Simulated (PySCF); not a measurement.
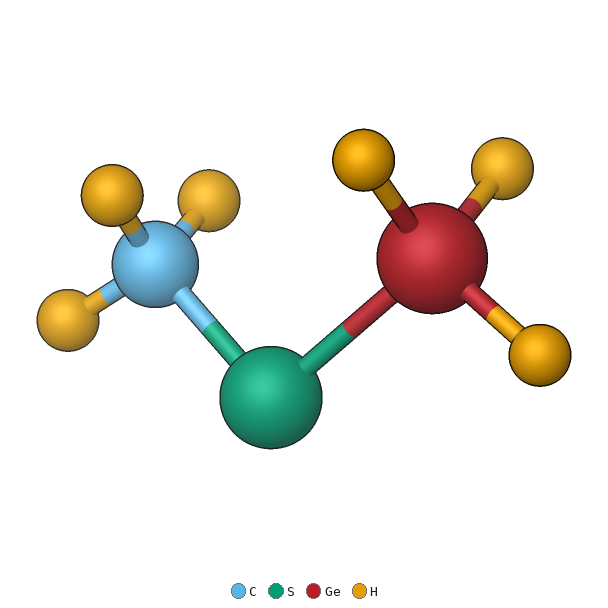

Source: calculation with PySCF.

A ball-and-stick model of a molecule.

What does the picture show?

It has 9 atoms: 1 carbon, 6 hydrogen, 1 germanium and 1 sulfur (CH₆GeS). SMILES: `C[S][GeH3]`. Coordination: 1 C tetrahedral; 1 S bent; 1 Ge tetrahedral.

The PBE0-D3(BJ)/def2-SVP geometry optimisation behind this (9 atoms in its input) took 12 s on one thread (processor not recorded).
